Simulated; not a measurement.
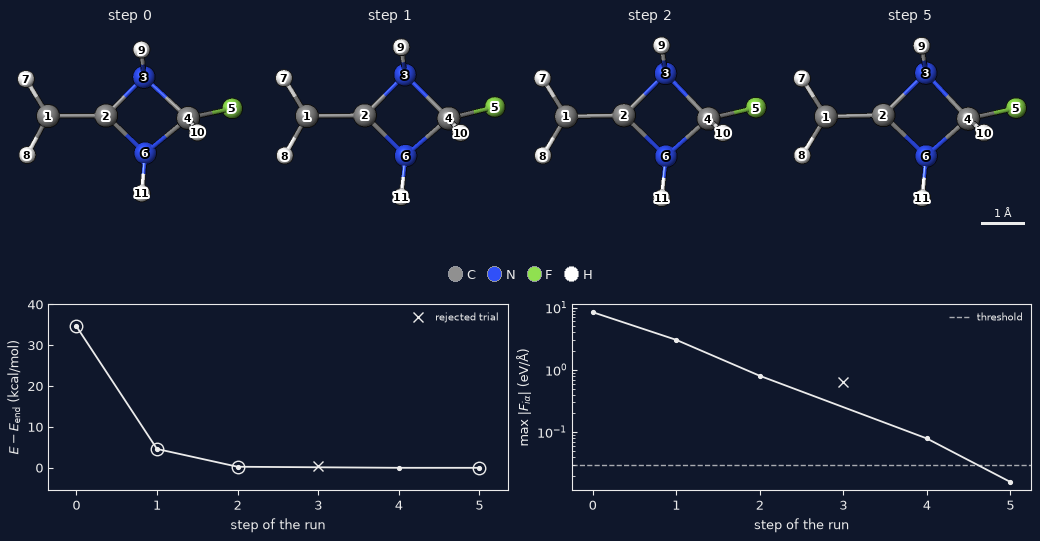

Frames of a relaxation of C3H5FN2 (coarse preliminary run), marked on the history of the run. The picture is a ball-and-stick view, seen at a tilt.

The start comes from a force field.

The calculation used RKS PBE-D4/def2-SVP.

The input:
```yaml
crystal:
  periodic: [false, false, false]
  atoms:
    - {symbol: C, position_ang: [-0.520100, -1.718400, 0.447900]}
    - {symbol: C, position_ang: [-0.303300, -0.390900, 0.229700]}
    - {symbol: N, position_ang: [0.461800, 0.459900, 0.800400]}
    - {symbol: C, position_ang: [0.480300, 1.303400, -0.330600]}
    - {symbol: F, position_ang: [0.080300, 2.555200, -0.063100]}
    - {symbol: N, position_ang: [-0.703200, 0.490200, -0.654500]}
    - {symbol: H, position_ang: [-0.076100, -2.207100, 1.258100]}
    - {symbol: H, position_ang: [-1.243800, -2.176400, -0.197800]}
    - {symbol: H, position_ang: [1.433200, 0.212700, 1.131400]}
    - {symbol: H, position_ang: [1.254000, 1.188600, -0.994600]}
    - {symbol: H, position_ang: [-0.797800, 0.225700, -1.606300]}
basis:
  gaussian: {orbitals: def2-SVP}
hamiltonian: {xc: pbe, dispersion: d4}
relax: {f_tol: 0.03, max_steps: 200}
```

Command:
```bash
dft run in.yaml --threads 4 --pin off --events-out ev --progress --plain --max-ram 10444MiB
```

Q: Describe the path.

A: Over 4 accepted moves (5 points after the start) the energy falls by 34.7 kcal/mol. Largest force component: 8.5 eV/Å at the start, 0.016 eV/Å at the end. The line search rejected the trial step at point 3 of the run, counted from 0. The largest move after the best rigid fit is that of H10, 0.15 Å. By element the largest moves are H 0.15 Å, N 0.12 Å, F 0.09 Å, C 0.07 Å. Among the contacts that change: C2–N3 1.279 → 1.421 Å, C2–N6 1.311 → 1.421 Å, C4–H10 1.026 → 1.118 Å, C1–H7 1.045 → 1.097 Å. Bond angles that change, for instance: F5–C4–H10 117.3° → 106.2°, C4–N3–H9 112.3° → 121.5°, N3–C4–N6 80.5° → 88.7°. From step 0 to 1: H11 moves most (0.08 Å), energy −30.0 kcal/mol. From step 1 to 2: H10 moves most (0.06 Å), energy −4.36 kcal/mol. From step 2 to 5: H10 moves most (0.02 Å), energy −0.26 kcal/mol.

```json
{"step": "0", "E − E(0), kcal/mol": "0.00", "largest force component, eV/Å": "8.4726", "note": ""}
{"step": "1", "E − E(0), kcal/mol": "-30.03", "largest force component, eV/Å": "3.0407", "note": ""}
{"step": "2", "E − E(0), kcal/mol": "-34.39", "largest force component, eV/Å": "0.8042", "note": ""}
{"step": "3", "E − E(0), kcal/mol": "-34.20", "largest force component, eV/Å": "0.6291", "note": "rejected"}
{"step": "4", "E − E(0), kcal/mol": "-34.65", "largest force component, eV/Å": "0.0791", "note": ""}
{"step": "5", "E − E(0), kcal/mol": "-34.65", "largest force component, eV/Å": "0.0158", "note": ""}
```

The run behind this (11 atoms in its input) took 7 s (wall time) on 4 threads of Arm Neoverse V2. The host was shared, and the program was a development build.
